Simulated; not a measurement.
## Molecular dynamics of Si$_{2}$H$_{6}$OF$_{2}$ (part 1 of 4)

System: Si$_{2}$H$_{6}$OF$_{2}$.
Method: RKS BHLYP-D4/def2-SVP.

It belongs to a series of runs on one base structure; here: dynamics from the highest image of the converged band. Figures and captions count atoms from 1; the log counts them from 0 in places.

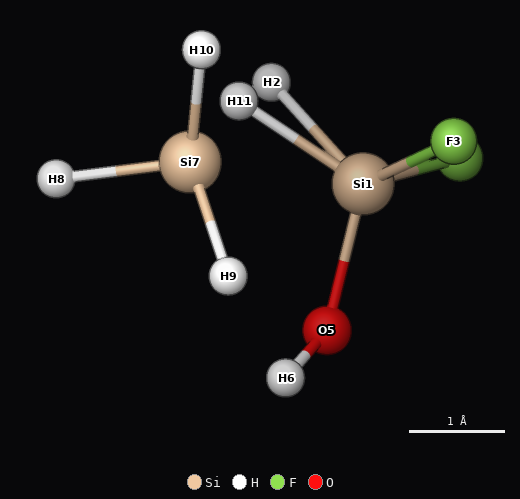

The input geometry (ball-and-stick view, seen at a tilt; atoms are numbered from 1 in the order of the input).

**The input**
```yaml
crystal:
  periodic: [false, false, false]
  atoms:
    - { symbol: Si, position_ang: [0.037255, -0.109021, 0.128321] }
    - { symbol: H, position_ang: [-0.453977, 0.14623, 1.741038] }
    - { symbol: F, position_ang: [1.484128, 0.300519, -0.445203] }
    - { symbol: F, position_ang: [-0.687195, 1.310671, -0.086678] }
    - { symbol: O, position_ang: [-0.966219, -1.094573, -0.682712] }
    - { symbol: H, position_ang: [-0.689811, -1.978885, -0.905423] }
    - { symbol: Si, position_ang: [1.380585, -2.126039, 1.098916] }
    - { symbol: H, position_ang: [0.671986, -3.081133, 1.992991] }
    - { symbol: H, position_ang: [1.584804, -2.809159, -0.207594] }
    - { symbol: H, position_ang: [2.698292, -1.790652, 1.686344] }
    - { symbol: H, position_ang: [0.197651, -0.615257, 1.620602] }
basis:
  gaussian: { orbitals: def2-SVP }
hamiltonian:
  xc: { name: BHLYP }
  dispersion: d4
md:
  timestep: 0.5
  n_steps: 200
  ensemble: nve
  temperature: 100.0
  initial_velocities: maxwell_boltzmann
  seed: 5321
```

Launched with:
```bash
dft run input.yaml --threads 4 --pin off --max-ram 5120MiB --backend cpu --events-out ev --progress --plain --runs-dir out
```

**What the program printed**
```
Engine: dft, aarch64-unknown-linux-gnu
Functional definition: BHLYP
  parameter a = 0.5
  exchange = (1 - a)*b88_x + a*exact_x
  correlation = lyp_c
1090 factors; integrals over basis functions are off by at most 3.3e-4 eV
mean field evaluation 1: about -23315.6505 eV, gradient 5.3e1 eV
mean field evaluation 2: about -23314.4915 eV, gradient 6.0e1 eV
mean field evaluation 4: about -23320.3530 eV, gradient 1.7e0 eV
mean field evaluation 8: about -23320.3576 eV, gradient 5.5e-2 eV
mean field -23320.35762836 eV, -857.0073357361 hartree, gradient 8.0e-5 eV, S^2 0.000000; 0 other end points of the search recorded, 0 dependent functions left out
the calculation of the forces begins
reference -23320.35779854 eV, -857.0073419902 hartree; 30, 30 occupied and 78, 78 virtual orbitals, 1090 factors
md step     0: t =     0.00 fs  T =   100.0 K  F+E_penalty+E_count = -23320.64871892 eV  E_kin = 0.116334 eV  conserved = -23320.53238493 eV  (24 SCF iters)
these checks for a lower state are left out or cut short: starts, cluster_reference, orbital_swaps, neighbouring_geometries, increment
1090 factors; integrals over basis functions are off by at most 3.3e-4 eV
mean field evaluation 16: about -23320.3553 eV, gradient 5.3e-1 eV
mean field -23320.35630162 eV, -857.0072869791 hartree, gradient 2.2e-5 eV, S^2 0.000000; 0 other end points of the search recorded, 0 dependent functions left out
the calculation of the forces begins
reference -23320.35647161 eV, -857.0072932263 hartree; 30, 30 occupied and 78, 78 virtual orbitals, 1090 factors
md step     1: t =     0.50 fs  T =    98.9 K  F+E_penalty+E_count = -23320.64737216 eV  E_kin = 0.115011 eV  conserved = -23320.53236151 eV  (25 SCF iters)
[... from here on the SCF iterations and repeated set-up lines of each step are left out, up to the last step ...]
md step     2: t =     1.00 fs  T =    95.8 K  F+E_penalty+E_count = -23320.64373658 eV  E_kin = 0.111442 eV  conserved = -23320.53229448 eV  (25 SCF iters)
md step     3: t =     1.50 fs  T =    91.7 K  F+E_penalty+E_count = -23320.63886029 eV  E_kin = 0.106645 eV  conserved = -23320.53221508 eV  (25 SCF iters)
md step     4: t =     2.00 fs  T =    87.5 K  F+E_penalty+E_count = -23320.63397716 eV  E_kin = 0.101817 eV  conserved = -23320.53216050 eV  (24 SCF iters)
md step     5: t =     2.50 fs  T =    84.1 K  F+E_penalty+E_count = -23320.62993957 eV  E_kin = 0.097790 eV  conserved = -23320.53214984 eV  (25 SCF iters)
md step     6: t =     3.00 fs  T =    81.5 K  F+E_penalty+E_count = -23320.62692908 eV  E_kin = 0.094757 eV  conserved = -23320.53217182 eV  (24 SCF iters)
md step     7: t =     3.50 fs  T =    79.5 K  F+E_penalty+E_count = -23320.62462386 eV  E_kin = 0.092429 eV  conserved = -23320.53219501 eV  (25 SCF iters)
md step     8: t =     4.00 fs  T =    77.8 K  F+E_penalty+E_count = -23320.62267386 eV  E_kin = 0.090483 eV  conserved = -23320.53219092 eV  (25 SCF iters)
md step     9: t =     4.50 fs  T =    76.5 K  F+E_penalty+E_count = -23320.62114164 eV  E_kin = 0.088991 eV  conserved = -23320.53215066 eV  (25 SCF iters)
md step    10: t =     5.00 fs  T =    76.1 K  F+E_penalty+E_count = -23320.62064662 eV  E_kin = 0.088560 eV  conserved = -23320.53208682 eV  (24 SCF iters)
md step    11: t =     5.50 fs  T =    77.5 K  F+E_penalty+E_count = -23320.62217978 eV  E_kin = 0.090157 eV  conserved = -23320.53202269 eV  (25 SCF iters)
md step    12: t =     6.00 fs  T =    81.5 K  F+E_penalty+E_count = -23320.62674601 eV  E_kin = 0.094767 eV  conserved = -23320.53197884 eV  (25 SCF iters)
md step    13: t =     6.50 fs  T =    88.6 K  F+E_penalty+E_count = -23320.63504187 eV  E_kin = 0.103078 eV  conserved = -23320.53196352 eV  (25 SCF iters)
md step    14: t =     7.00 fs  T =    99.2 K  F+E_penalty+E_count = -23320.64732393 eV  E_kin = 0.115354 eV  conserved = -23320.53196994 eV  (25 SCF iters)
md step    15: t =     7.50 fs  T =   113.1 K  F+E_penalty+E_count = -23320.66352371 eV  E_kin = 0.131546 eV  conserved = -23320.53197733 eV  (25 SCF iters)
md step    16: t =     8.00 fs  T =   130.3 K  F+E_penalty+E_count = -23320.68357292 eV  E_kin = 0.151611 eV  conserved = -23320.53196143 eV  (26 SCF iters)
md step    17: t =     8.50 fs  T =   151.2 K  F+E_penalty+E_count = -23320.70779215 eV  E_kin = 0.175886 eV  conserved = -23320.53190643 eV  (26 SCF iters)
md step    18: t =     9.00 fs  T =   176.5 K  F+E_penalty+E_count = -23320.73713538 eV  E_kin = 0.205315 eV  conserved = -23320.53181994 eV  (28 SCF iters)
md step    19: t =     9.50 fs  T =   207.5 K  F+E_penalty+E_count = -23320.77307508 eV  E_kin = 0.241337 eV  conserved = -23320.53173771 eV  (30 SCF iters)
md step    20: t =    10.00 fs  T =   245.3 K  F+E_penalty+E_count = -23320.81706244 eV  E_kin = 0.285350 eV  conserved = -23320.53171212 eV  (30 SCF iters, 3 dispersion substeps)
md step    21: t =    10.50 fs  T =   290.5 K  F+E_penalty+E_count = -23320.86975422 eV  E_kin = 0.337971 eV  conserved = -23320.53178289 eV  (30 SCF iters, 3 dispersion substeps)
md step    22: t =    11.00 fs  T =   342.5 K  F+E_penalty+E_count = -23320.93043539 eV  E_kin = 0.398486 eV  conserved = -23320.53194909 eV  (30 SCF iters, 3 dispersion substeps)
md step    23: t =    11.50 fs  T =   399.6 K  F+E_penalty+E_count = -23320.99706579 eV  E_kin = 0.464908 eV  conserved = -23320.53215815 eV  (30 SCF iters, 3 dispersion substeps)
md step    24: t =    12.00 fs  T =   459.7 K  F+E_penalty+E_count = -23321.06710487 eV  E_kin = 0.534787 eV  conserved = -23320.53231809 eV  (30 SCF iters, 3 dispersion substeps)
md step    25: t =    12.50 fs  T =   521.4 K  F+E_penalty+E_count = -23321.13885560 eV  E_kin = 0.606509 eV  conserved = -23320.53234612 eV  (30 SCF iters, 3 dispersion substeps)
md step    26: t =    13.00 fs  T =   584.8 K  F+E_penalty+E_count = -23321.21259424 eV  E_kin = 0.680358 eV  conserved = -23320.53223608 eV  (30 SCF iters, 3 dispersion substeps)
md step    27: t =    13.50 fs  T =   651.9 K  F+E_penalty+E_count = -23321.29049994 eV  E_kin = 0.758398 eV  conserved = -23320.53210166 eV  (30 SCF iters, 3 dispersion substeps)
md step    28: t =    14.00 fs  T =   724.4 K  F+E_penalty+E_count = -23321.37486342 eV  E_kin = 0.842744 eV  conserved = -23320.53211904 eV  (30 SCF iters, 3 dispersion substeps)
md step    29: t =    14.50 fs  T =   802.2 K  F+E_penalty+E_count = -23321.46554264 eV  E_kin = 0.933173 eV  conserved = -23320.53236938 eV  (30 SCF iters, 3 dispersion substeps)
md step    30: t =    15.00 fs  T =   882.1 K  F+E_penalty+E_count = -23321.55890850 eV  E_kin = 1.026163 eV  conserved = -23320.53274515 eV  (30 SCF iters, 3 dispersion substeps)
md step    31: t =    15.50 fs  T =   959.7 K  F+E_penalty+E_count = -23321.64952487 eV  E_kin = 1.116484 eV  conserved = -23320.53304090 eV  (31 SCF iters, 3 dispersion substeps)
md step    32: t =    16.00 fs  T =  1031.5 K  F+E_penalty+E_count = -23321.73310196 eV  E_kin = 1.199982 eV  conserved = -23320.53312038 eV  (31 SCF iters, 3 dispersion substeps)
md step    33: t =    16.50 fs  T =  1096.1 K  F+E_penalty+E_count = -23321.80810013 eV  E_kin = 1.275109 eV  conserved = -23320.53299135 eV  (30 SCF iters, 3 dispersion substeps)
md step    34: t =    17.00 fs  T =  1154.1 K  F+E_penalty+E_count = -23321.87540408 eV  E_kin = 1.342654 eV  conserved = -23320.53275054 eV  (30 SCF iters, 3 dispersion substeps)
md step    35: t =    17.50 fs  T =  1207.8 K  F+E_penalty+E_count = -23321.93759324 eV  E_kin = 1.405070 eV  conserved = -23320.53252297 eV  (30 SCF iters, 3 dispersion substeps)
md step    36: t =    18.00 fs  T =  1259.6 K  F+E_penalty+E_count = -23321.99774304 eV  E_kin = 1.465320 eV  conserved = -23320.53242290 eV  (29 SCF iters, 3 dispersion substeps)
md step    37: t =    18.50 fs  T =  1310.8 K  F+E_penalty+E_count = -23322.05744786 eV  E_kin = 1.524942 eV  conserved = -23320.53250558 eV  (27 SCF iters, 3 dispersion substeps)
md step    38: t =    19.00 fs  T =  1360.6 K  F+E_penalty+E_count = -23322.11557232 eV  E_kin = 1.582840 eV  conserved = -23320.53273208 eV  (30 SCF iters, 3 dispersion substeps)
md step    39: t =    19.50 fs  T =  1406.1 K  F+E_penalty+E_count = -23322.16874066 eV  E_kin = 1.635779 eV  conserved = -23320.53296200 eV  (29 SCF iters, 3 dispersion substeps)
md step    40: t =    20.00 fs  T =  1444.5 K  F+E_penalty+E_count = -23322.21350129 eV  E_kin = 1.680491 eV  conserved = -23320.53301013 eV  (30 SCF iters, 3 dispersion substeps)
md step    41: t =    20.50 fs  T =  1475.4 K  F+E_penalty+E_count = -23322.24912798 eV  E_kin = 1.716344 eV  conserved = -23320.53278402 eV  (30 SCF iters, 3 dispersion substeps)
md step    42: t =    21.00 fs  T =  1501.3 K  F+E_penalty+E_count = -23322.27894693 eV  E_kin = 1.746539 eV  conserved = -23320.53240780 eV  (30 SCF iters, 3 dispersion substeps)
md step    43: t =    21.50 fs  T =  1526.9 K  F+E_penalty+E_count = -23322.30842454 eV  E_kin = 1.776254 eV  conserved = -23320.53217011 eV  (30 SCF iters, 3 dispersion substeps)
md step    44: t =    22.00 fs  T =  1554.8 K  F+E_penalty+E_count = -23322.34097716 eV  E_kin = 1.808725 eV  conserved = -23320.53225258 eV  (30 SCF iters, 3 dispersion substeps)
md step    45: t =    22.50 fs  T =  1584.1 K  F+E_penalty+E_count = -23322.37536795 eV  E_kin = 1.842824 eV  conserved = -23320.53254418 eV  (30 SCF iters, 3 dispersion substeps)
md step    46: t =    23.00 fs  T =  1611.3 K  F+E_penalty+E_count = -23322.40728968 eV  E_kin = 1.874513 eV  conserved = -23320.53277711 eV  (30 SCF iters, 3 dispersion substeps)
md step    47: t =    23.50 fs  T =  1633.6 K  F+E_penalty+E_count = -23322.43326631 eV  E_kin = 1.900478 eV  conserved = -23320.53278787 eV  (31 SCF iters, 3 dispersion substeps)
md step    48: t =    24.00 fs  T =  1650.9 K  F+E_penalty+E_count = -23322.45314364 eV  E_kin = 1.920538 eV  conserved = -23320.53260548 eV  (31 SCF iters, 3 dispersion substeps)
md step    49: t =    24.50 fs  T =  1665.4 K  F+E_penalty+E_count = -23322.46974192 eV  E_kin = 1.937382 eV  conserved = -23320.53235980 eV  (31 SCF iters, 3 dispersion substeps)
md step    50: t =    25.00 fs  T =  1680.3 K  F+E_penalty+E_count = -23322.48689518 eV  E_kin = 1.954725 eV  conserved = -23320.53217057 eV  (31 SCF iters, 3 dispersion substeps)
md step    51: t =    25.50 fs  T =  1698.1 K  F+E_penalty+E_count = -23322.50753684 eV  E_kin = 1.975424 eV  conserved = -23320.53211237 eV  (31 SCF iters, 3 dispersion substeps)
md step    52: t =    26.00 fs  T =  1719.4 K  F+E_penalty+E_count = -23322.53250594 eV  E_kin = 2.000294 eV  conserved = -23320.53221159 eV  (31 SCF iters, 3 dispersion substeps)
md step    53: t =    26.50 fs  T =  1743.0 K  F+E_penalty+E_count = -23322.56014391 eV  E_kin = 2.027713 eV  conserved = -23320.53243093 eV  (30 SCF iters, 3 dispersion substeps)
md step    54: t =    27.00 fs  T =  1765.8 K  F+E_penalty+E_count = -23322.58690357 eV  E_kin = 2.054250 eV  conserved = -23320.53265356 eV  (31 SCF iters, 3 dispersion substeps)
md step    55: t =    27.50 fs  T =  1784.9 K  F+E_penalty+E_count = -23322.60918636 eV  E_kin = 2.076464 eV  conserved = -23320.53272220 eV  (28 SCF iters, 3 dispersion substeps)
md step    56: t =    28.00 fs  T =  1799.3 K  F+E_penalty+E_count = -23322.62574066 eV  E_kin = 2.093183 eV  conserved = -23320.53255753 eV  (31 SCF iters, 3 dispersion substeps)
md step    57: t =    28.50 fs  T =  1810.8 K  F+E_penalty+E_count = -23322.63881990 eV  E_kin = 2.106550 eV  conserved = -23320.53227007 eV  (31 SCF iters, 3 dispersion substeps)
md step    58: t =    29.00 fs  T =  1822.7 K  F+E_penalty+E_count = -23322.65250772 eV  E_kin = 2.120395 eV  conserved = -23320.53211304 eV  (31 SCF iters, 3 dispersion substeps)
md step    59: t =    29.50 fs  T =  1836.8 K  F+E_penalty+E_count = -23322.66905653 eV  E_kin = 2.136819 eV  conserved = -23320.53223775 eV  (31 SCF iters, 3 dispersion substeps)
md step    60: t =    30.00 fs  T =  1851.8 K  F+E_penalty+E_count = -23322.68675426 eV  E_kin = 2.154233 eV  conserved = -23320.53252141 eV  (31 SCF iters, 3 dispersion substeps)
md step    61: t =    30.50 fs  T =  1864.4 K  F+E_penalty+E_count = -23322.70164390 eV  E_kin = 2.168931 eV  conserved = -23320.53271260 eV  (31 SCF iters, 3 dispersion substeps)
md step    62: t =    31.00 fs  T =  1872.6 K  F+E_penalty+E_count = -23322.71111393 eV  E_kin = 2.178430 eV  conserved = -23320.53268370 eV  (31 SCF iters, 3 dispersion substeps)
md step    63: t =    31.50 fs  T =  1876.8 K  F+E_penalty+E_count = -23322.71581898 eV  E_kin = 2.183327 eV  conserved = -23320.53249186 eV  (30 SCF iters, 3 dispersion substeps)
md step    64: t =    32.00 fs  T =  1879.6 K  F+E_penalty+E_count = -23322.71887916 eV  E_kin = 2.186602 eV  conserved = -23320.53227675 eV  (31 SCF iters, 3 dispersion substeps)
md step    65: t =    32.50 fs  T =  1883.9 K  F+E_penalty+E_count = -23322.72375694 eV  E_kin = 2.191606 eV  conserved = -23320.53215086 eV  (31 SCF iters, 3 dispersion substeps)
md step    66: t =    33.00 fs  T =  1891.4 K  F+E_penalty+E_count = -23322.73246300 eV  E_kin = 2.200300 eV  conserved = -23320.53216268 eV  (29 SCF iters, 3 dispersion substeps)
md step    67: t =    33.50 fs  T =  1901.8 K  F+E_penalty+E_count = -23322.74476515 eV  E_kin = 2.212464 eV  conserved = -23320.53230123 eV  (30 SCF iters, 3 dispersion substeps)
md step    68: t =    34.00 fs  T =  1913.3 K  F+E_penalty+E_count = -23322.75836982 eV  E_kin = 2.225869 eV  conserved = -23320.53250055 eV  (29 SCF iters, 3 dispersion substeps)
md step    69: t =    34.50 fs  T =  1923.2 K  F+E_penalty+E_count = -23322.76997083 eV  E_kin = 2.237320 eV  conserved = -23320.53265068 eV  (29 SCF iters, 3 dispersion substeps)
md step    70: t =    35.00 fs  T =  1929.2 K  F+E_penalty+E_count = -23322.77700616 eV  E_kin = 2.244372 eV  conserved = -23320.53263390 eV  (31 SCF iters, 3 dispersion substeps)
md step    71: t =    35.50 fs  T =  1931.5 K  F+E_penalty+E_count = -23322.77946217 eV  E_kin = 2.247044 eV  conserved = -23320.53241775 eV  (31 SCF iters, 3 dispersion substeps)
md step    72: t =    36.00 fs  T =  1932.5 K  F+E_penalty+E_count = -23322.78030367 eV  E_kin = 2.248163 eV  conserved = -23320.53214111 eV  (31 SCF iters, 3 dispersion substeps)
md step    73: t =    36.50 fs  T =  1935.2 K  F+E_penalty+E_count = -23322.78339527 eV  E_kin = 2.251353 eV  conserved = -23320.53204247 eV  (31 SCF iters, 3 dispersion substeps)
md step    74: t =    37.00 fs  T =  1940.9 K  F+E_penalty+E_count = -23322.79009243 eV  E_kin = 2.257869 eV  conserved = -23320.53222372 eV  (27 SCF iters, 3 dispersion substeps)
md step    75: t =    37.50 fs  T =  1947.3 K  F+E_penalty+E_count = -23322.79784999 eV  E_kin = 2.265330 eV  conserved = -23320.53252020 eV  (31 SCF iters, 3 dispersion substeps)
md step    76: t =    38.00 fs  T =  1951.2 K  F+E_penalty+E_count = -23322.80255512 eV  E_kin = 2.269879 eV  conserved = -23320.53267651 eV  (31 SCF iters, 3 dispersion substeps)
md step    77: t =    38.50 fs  T =  1950.9 K  F+E_penalty+E_count = -23322.80219124 eV  E_kin = 2.269605 eV  conserved = -23320.53258669 eV  (31 SCF iters, 3 dispersion substeps)
md step    78: t =    39.00 fs  T =  1947.9 K  F+E_penalty+E_count = -23322.79842157 eV  E_kin = 2.266084 eV  conserved = -23320.53233739 eV  (31 SCF iters, 3 dispersion substeps)
md step    79: t =    39.50 fs  T =  1945.5 K  F+E_penalty+E_count = -23322.79532764 eV  E_kin = 2.263236 eV  conserved = -23320.53209190 eV  (31 SCF iters, 3 dispersion substeps)
md step    80: t =    40.00 fs  T =  1946.9 K  F+E_penalty+E_count = -23322.79689756 eV  E_kin = 2.264919 eV  conserved = -23320.53197876 eV  (30 SCF iters, 3 dispersion substeps)
md step    81: t =    40.50 fs  T =  1953.8 K  F+E_penalty+E_count = -23322.80499570 eV  E_kin = 2.272952 eV  conserved = -23320.53204398 eV  (31 SCF iters, 3 dispersion substeps)
md step    82: t =    41.00 fs  T =  1965.3 K  F+E_penalty+E_count = -23322.81860433 eV  E_kin = 2.286352 eV  conserved = -23320.53225230 eV  (31 SCF iters, 3 dispersion substeps)
md step    83: t =    41.50 fs  T =  1978.7 K  F+E_penalty+E_count = -23322.83437207 eV  E_kin = 2.301870 eV  conserved = -23320.53250185 eV  (31 SCF iters, 3 dispersion substeps)
md step    84: t =    42.00 fs  T =  1990.5 K  F+E_penalty+E_count = -23322.84824020 eV  E_kin = 2.315590 eV  conserved = -23320.53265052 eV  (26 SCF iters, 3 dispersion substeps)
md step    85: t =    42.50 fs  T =  1998.6 K  F+E_penalty+E_count = -23322.85767740 eV  E_kin = 2.325098 eV  conserved = -23320.53257946 eV  (25 SCF iters, 3 dispersion substeps)
md step    86: t =    43.00 fs  T =  2003.9 K  F+E_penalty+E_count = -23322.86347984 eV  E_kin = 2.331184 eV  conserved = -23320.53229598 eV  (25 SCF iters, 3 dispersion substeps)
md step    87: t =    43.50 fs  T =  2009.4 K  F+E_penalty+E_count = -23322.86960258 eV  E_kin = 2.337609 eV  conserved = -23320.53199316 eV  (25 SCF iters, 3 dispersion substeps)
md step    88: t =    44.00 fs  T =  2018.6 K  F+E_penalty+E_count = -23322.88028241 eV  E_kin = 2.348349 eV  conserved = -23320.53193356 eV  (26 SCF iters, 3 dispersion substeps)
md step    89: t =    44.50 fs  T =  2032.2 K  F+E_penalty+E_count = -23322.89629042 eV  E_kin = 2.364101 eV  conserved = -23320.53218901 eV  (25 SCF iters, 3 dispersion substeps)
md step    90: t =    45.00 fs  T =  2047.0 K  F+E_penalty+E_count = -23322.91395323 eV  E_kin = 2.381405 eV  conserved = -23320.53254800 eV  (25 SCF iters, 3 dispersion substeps)
md step    91: t =    45.50 fs  T =  2059.1 K  F+E_penalty+E_count = -23322.92818894 eV  E_kin = 2.395461 eV  conserved = -23320.53272838 eV  (25 SCF iters, 3 dispersion substeps)
md step    92: t =    46.00 fs  T =  2066.4 K  F+E_penalty+E_count = -23322.93659314 eV  E_kin = 2.403967 eV  conserved = -23320.53262643 eV  (24 SCF iters, 3 dispersion substeps)
md step    93: t =    46.50 fs  T =  2070.5 K  F+E_penalty+E_count = -23322.94101663 eV  E_kin = 2.408672 eV  conserved = -23320.53234415 eV  (25 SCF iters, 3 dispersion substeps)
md step    94: t =    47.00 fs  T =  2075.1 K  F+E_penalty+E_count = -23322.94606433 eV  E_kin = 2.413999 eV  conserved = -23320.53206501 eV  (25 SCF iters, 3 dispersion substeps)
md step    95: t =    47.50 fs  T =  2083.9 K  F+E_penalty+E_count = -23322.95626785 eV  E_kin = 2.424332 eV  conserved = -23320.53193554 eV  (25 SCF iters, 3 dispersion substeps)
md step    96: t =    48.00 fs  T =  2098.9 K  F+E_penalty+E_count = -23322.97375264 eV  E_kin = 2.441738 eV  conserved = -23320.53201507 eV  (25 SCF iters, 3 dispersion substeps)
md step    97: t =    48.50 fs  T =  2118.9 K  F+E_penalty+E_count = -23322.99726832 eV  E_kin = 2.464999 eV  conserved = -23320.53226908 eV  (24 SCF iters, 3 dispersion substeps)
md step    98: t =    49.00 fs  T =  2140.5 K  F+E_penalty+E_count = -23323.02274106 eV  E_kin = 2.490163 eV  conserved = -23320.53257778 eV  (24 SCF iters, 3 dispersion substeps)
md step    99: t =    49.50 fs  T =  2159.7 K  F+E_penalty+E_count = -23323.04519306 eV  E_kin = 2.512425 eV  conserved = -23320.53276765 eV  (24 SCF iters, 3 dispersion substeps)
md step   100: t =    50.00 fs  T =  2173.7 K  F+E_penalty+E_count = -23323.06146326 eV  E_kin = 2.528769 eV  conserved = -23320.53269392 eV  (24 SCF iters, 3 dispersion substeps)
md step   101: t =    50.50 fs  T =  2183.4 K  F+E_penalty+E_count = -23323.07239198 eV  E_kin = 2.540025 eV  conserved = -23320.53236677 eV  (24 SCF iters, 3 dispersion substeps)
```

Time and hardware: the BHLYP-D4/def2-SVP dynamics run behind this (11 atoms in its input) took 4.8 min of wall time on 4 threads of Arm Neoverse V1, with a peak memory of 0.25 GiB. The host was shared with other jobs. The program was a development build.
